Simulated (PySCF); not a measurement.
Run report: BeLiCl2F, frequency calculation

- system: BeLiCl2F
- method: PBE0-D3(BJ)/def2-SVPD harmonic vibrations by differences of gradients, gas phase (PySCF 2.14.0)

The geometry comes from this level: PBE0-D3(BJ)/def2-SVPD.

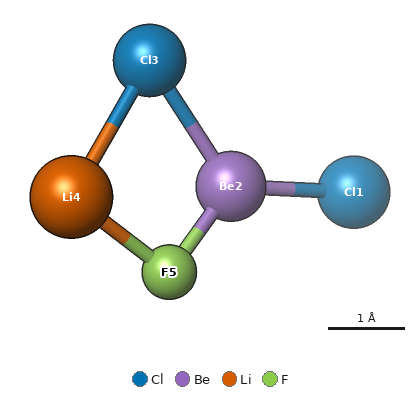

**Figure 1.** The structure (ball-and-stick view, seen at a tilt; atoms are numbered from 1 in the order of the input). Sticks mark near contacts. Bond lengths as drawn: Be–Cl 1.87 to 2.02 Å, Be–F 1.52 Å, Cl–Li 2.24 Å and F–Li 1.76 Å.

Input file
```
{"job": {"kind": "irdft", "xc": "PBE0", "basis": "def2-SVPD", "disp": "d3bj", "grid": 2}, "charge": 0, "multiplicity": 1, "parts": [{"atoms": "0-2", "charge": 0, "multiplicity": 1}, {"atoms": "3-4", "charge": 0, "multiplicity": 1}]}
Cl     0.440011     1.024951    -0.971929
Be     0.439663    -0.773733    -0.458371
Cl    -0.613937    -1.605818     1.055373
Li     0.627098    -3.180737     0.059784
F      1.214518    -1.944108    -1.044899
```

The first line tells a small driver script what to run in PySCF; the rest is the geometry in Å.

Run on 1 CPU thread, shared host.

Run as:
```bash
OMP_NUM_THREADS=1 python <driver script> task.json out
```

Output
```
coarse grid: 6472 points
cycle   1  E = -1041.8528091332  dE =  1.414e-01  |g| = 5.583e-01  |ddm| = 2.772e+00
cycle   2  E = -1041.8001653313  dE =  5.264e-02  |g| = 8.317e-01  |ddm| = 1.122e+00
cycle   3  E = -1041.9138184023  dE = -1.137e-01  |g| = 6.993e-02  |ddm| = 5.323e-01
cycle   4  E = -1041.9149722340  dE = -1.154e-03  |g| = 1.486e-02  |ddm| = 1.097e-01
cycle   5  E = -1041.9150219972  dE = -4.976e-05  |g| = 4.111e-03  |ddm| = 2.003e-02
cycle   6  E = -1041.9150271741  dE = -5.177e-06  |g| = 5.145e-04  |ddm| = 6.468e-03
final grid: 56976 points
cycle   7  E = -1042.0010615869  dE = -1.234e-04  |g| = 1.128e-02  |ddm| = 4.427e-02
cycle   8  E = -1042.0010402600  dE =  2.133e-05  |g| = 1.629e-02  |ddm| = 1.603e-02
cycle   9  E = -1042.0010825883  dE = -4.233e-05  |g| = 5.376e-04  |ddm| = 9.491e-03
cycle  10  E = -1042.0010826396  dE = -5.128e-08  |g| = 2.749e-04  |ddm| = 9.968e-04
cycle  11  E = -1042.0010826602  dE = -2.057e-08  |g| = 4.787e-05  |ddm| = 4.076e-04
cycle  12  E = -1042.0010826607  dE = -5.812e-10  |g| = 8.013e-06  |ddm| = 6.807e-05
```

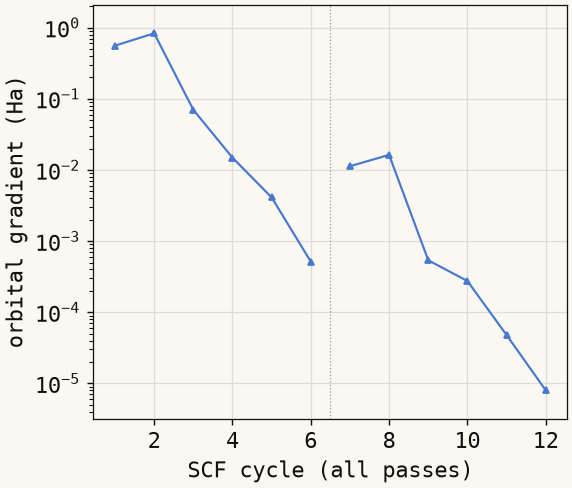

**Figure 2.** Convergence of the self-consistent field: orbital gradient against the SCF cycle. The dotted line marks the change from a coarse to the final integration grid. The first 6 cycles use a coarse grid, the final grid takes over at cycle 7, and the field converges after 12 cycles in all.

```
converged SCF energy = -1042.0010826607

mode    cm-1     km/mol
  1     107.2     38.66
  2     158.5      0.06
  3     274.0      0.25
  4     374.4     25.00
  5     380.2     61.26
  6     431.1     83.00
  7     586.3    132.22
  8     722.0    343.22
  9    1002.0    297.03
```

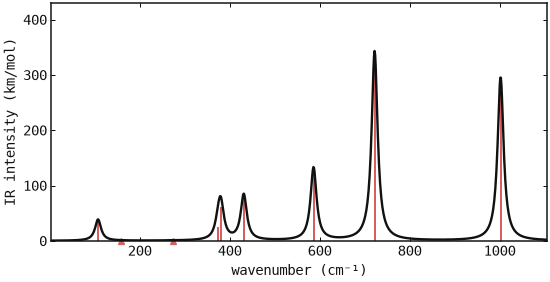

**Figure 3.** Harmonic infrared spectrum, unscaled: sticks (degenerate modes added up, dark ones marked on the axis) with a Lorentzian envelope of 16 cm⁻¹ full width, scaled to the tallest stick. 9 modes from 107 to 1002 cm⁻¹, none imaginary. The strongest line is at 722 cm⁻¹ (343 km/mol). All modes, in cm⁻¹ (km/mol): 107 (39), 158 (0.1), 274 (0.2), 374 (25), 380 (61), 431 (83), 586 (132), 722 (343), 1002 (297).

Summary

```json
{"quantity": "outcome", "value": "converged"}
{"quantity": "total energy", "value": "−1042.001083 hartree"}
{"quantity": "wall time", "value": "2.1 min"}
{"quantity": "peak memory", "value": "0.49 GiB"}
```

Hardware: one thread of Arm Neoverse V1. The machine was shared with other jobs.
